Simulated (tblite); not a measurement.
# Frequency calculation, with input and output: P2H2

The run: frequency calculation of P2H2 (phosphanylidenephosphane), SMILES P=P. Method and program: GFN2-xTB harmonic vibrations, gas phase (tblite 0.8.0).

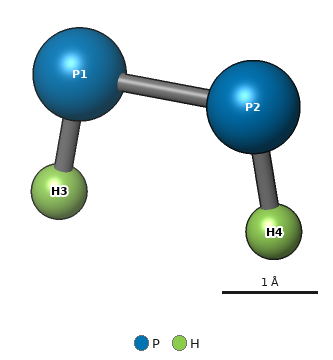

Fig. 1: The structure (ball-and-stick view, seen at a tilt; atoms are numbered from 1 in the order of the input). Bond lengths as drawn: H–P 1.40 Å and P–P 2.03 Å.

### Input
```
{"job": {"kind": "ir", "xc": "GFN2-xTB", "basis": "xTB"}, "charge": 0, "multiplicity": 1}
P     -1.013715     0.685769     0.012319
P      1.013996     0.700548     0.007163
H     -1.241766    -0.697695    -0.028142
H      1.261953    -0.679077    -0.037049
```

The first line tells a small driver script what to run in tblite; the rest is the geometry in Å.

Machine: 1 CPU thread, shared host.

Command:
```bash
OMP_NUM_THREADS=1 python <driver script> task.json out
```

### The program's output
```
mode    cm-1     km/mol
  1     598.4      0.00
  2     683.5      0.04
  3     745.7      7.71
  4     803.2     11.56
  5    2183.4      3.17
  6    2218.0    292.27
ZPE 43.258  H(298)-E 54.366  G(298)-E -19.966 kJ/mol  S 249.31 J/(mol K)
```

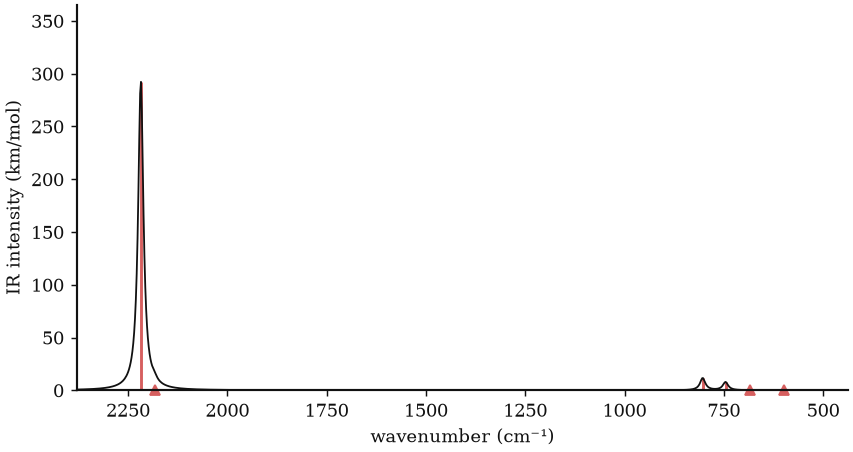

Fig. 2: Harmonic infrared spectrum, unscaled: sticks (degenerate modes added up, dark ones marked on the axis) with a Lorentzian envelope of 16 cm⁻¹ full width, scaled to the tallest stick. 6 modes from 598 to 2218 cm⁻¹, none imaginary. The strongest line is at 2218 cm⁻¹ (292 km/mol). All modes, in cm⁻¹ (km/mol): 598 (0.0), 684 (0.0), 746 (7.7), 803 (11.6), 2183 (3.2), 2218 (292).

### Summary

| quantity | value |
| --- | --- |
| outcome | converged |
| total energy | −163.8630 eV |
| zero-point energy | 10.3390 kcal/mol |
| peak memory | 0.18 GiB |

Cost: the GFN2-xTB harmonic vibrations run behind this (4 atoms in its input) needed 0.09 s of wall time on one thread of Arm Neoverse V1. The machine was shared, so the time is rough.
